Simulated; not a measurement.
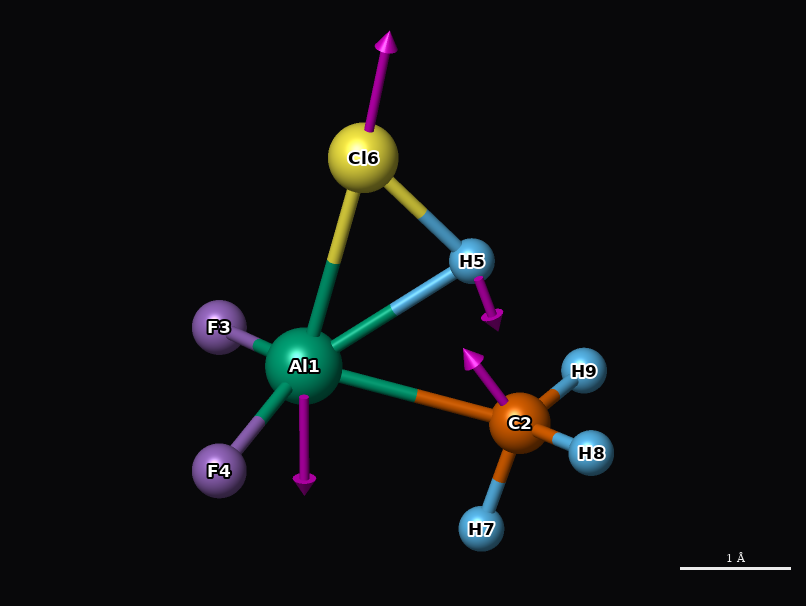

Arrows show the forces on the atoms, 0.9 Å of arrow for 1 eV/Å; forces under a tenth of the largest aren't drawn. Level of theory: PBE0-D4/def2-SVP.

Question: Which bond do the forces act along most?

Answer: Al1–Cl6, now 2.214 Å: the forces push its atoms apart, so a first step downhill lengthens it.

List the force components in the frame of the picture (x right, y up, z towards the viewer), in eV/Å.

| atom | Fx | Fy | Fz |
| --- | --- | --- | --- |
| Al1 | 0.01 | −1.01 | −0.53 |
| C2 | −0.42 | 0.56 | 0.29 |
| F3 | 0.01 | −0.01 | 0.00 |
| F4 | 0.01 | −0.01 | 0.00 |
| H5 | 0.20 | −0.54 | −0.28 |
| Cl6 | 0.21 | 1.01 | 0.53 |
| H7 | 0.00 | −0.01 | 0.00 |
| H8 | −0.01 | 0.00 | −0.01 |
| H9 | −0.01 | 0.00 | 0.01 |

Cost: the PBE0-D4/def2-SVP run behind this (9 atoms in its input) took 94 s of wall time on 4 threads of Intel Xeon at 2.5 GHz. The host was shared with other jobs. The program was a development build.
